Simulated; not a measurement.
# 1T-IrSTe bilayer, AB: dipole of the cell against applied field, fitted and tested on a withheld row

System: 1T-IrSTe bilayer, AB, 2 Te, 2 Ir and 2 S in the cell. Cell as run: a = 3.526, b = 3.526, c = 26.836 Å, angles 90.0, 90.0, 120.0°, 6 atoms. From the study “1T-IrSTe bilayer (AB) in a perpendicular field”.

Method: plane-wave DFT, PBE-D3(BJ), built-in PAW; response to a field along the normal, atoms held. The program's warnings: vacuum below Fermi and xc potential rough in thin density. There is no gap over 0.03 eV, with or without the field. The first relaxation ran with spin and lost its moment, and the later runs have none; other magnetic states were not tried. Spin-orbit coupling is left out, which matters for the bands of elements this heavy.

Results; the value marked ? is withheld:

```csv
applied field (V/Å),dipole of the cell (e·Å)
-0.3,-0.2450
-0.1,?
0,-0.0454
0.1,0.0212
0.5,0.2881
```

Q: Choose a law, fit it, and give the withheld dipole of the cell (applied field = -0.1 V/Å).

**Law.** In a weak field the induced dipole is proportional to the field, so the points should lie on a straight line whose intercept is the permanent dipole. In symbols, p = c0 + c1 F, with dipole of the cell in e·Å.

**Fit.** Least squares on 4 rows: the means are 0.075 for F and 0.004725 for the value; the sums about the means are Sxx = 0.3275 and Sxy = 0.218253. So c1 = Sxy/Sxx = 0.66642 and c0 = 0.004725 − c1 × 0.075 = -0.045256.

```csv
applied field (V/Å),computed,fit,computed − fit
-0.3,-0.2450,-0.24518,0.00018
0,-0.0454,-0.04526,-0.00014
0.1,0.0212,0.02139,-0.00019
0.5,0.2881,0.28795,0.00015
```

The slope, 0.666 e Å²/V, is the response of the cell; times 14.40 eV Å it is a polarisability volume α of 9.6 Å³. Over the cell's area of 10.77 Å², 4πα/A = 11.2 Å, which in a slab model is d (1 − 1/ε).

**Prediction.** At applied field = -0.1 V/Å the law predicts -0.11190 e·Å. The computed value is -0.1119 e·Å, within one unit of its last digit of the prediction. The row lies between fitted rows, so this is an interpolation. The miss is of the size of the rounding of the printed values.

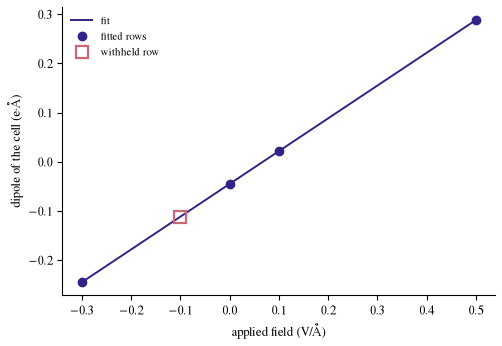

The rows, the fitted law and the withheld row.

Measured cost of this study's runs, whether or not they are used above (PBE-D3(BJ), TeIrS, 6 atoms, k-mesh 18×18×1, cutoff 420 eV), all on 4 threads of Arm Neoverse V1, shared host:

| run | runs | wall time |
| --- | --- | --- |
| SCF, bands and DOS | 2 | 37 to 39 s each |
| SCF and bands | 3 | 26 to 29 s each |

[Logs are printed without paths, hosts, clocks, repeated set-up lines and the standing remarks that a program may print on its own settings, such as how far it seeks lower states.]

[Hosts, paths, dates, database ids (printed as entryN), source tags and the programs' standing remarks are cut or masked in the printed files.]

[Maps of the electrostatic potential energy from the program leave out the sawtooth potential of an applied field or a dipole correction, so their vacuum need not be flat; planar profiles and work functions include it.]
